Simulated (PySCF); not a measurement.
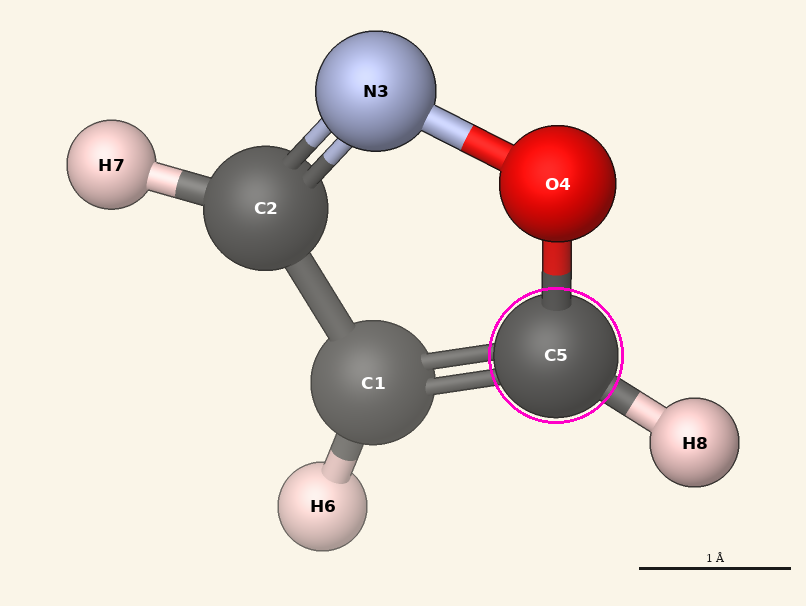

Orthographic view. Distant atoms are faded towards the background colour. The computed structure is the end point of a PBE0-D3(BJ)/def2-SVP optimisation. No frequency run is at hand to confirm it as a minimum.

Q: Name the neighbours of the circled atom.

A: The circled atom is C5; it is bonded to C1, O4, H8.

Q: Which two atoms are farthest apart in space?

A: H7 and H8, 4.31 Å.

Q: What is the shortest path along bonds from the circled atom to H7?

A: C5–C1–C2–H7, 3 bonds; through space the two are 3.24 Å apart.

Q: Which atom is farthest from the viewer?

A: H6, 1.1 Å behind the mean position.

The PBE0-D3(BJ)/def2-SVP geometry optimisation behind this (8 atoms in its input) needed 18 s of wall time on one thread of Intel Xeon Platinum 8581C, with a peak memory of 0.35 GiB. The host was shared with other jobs.
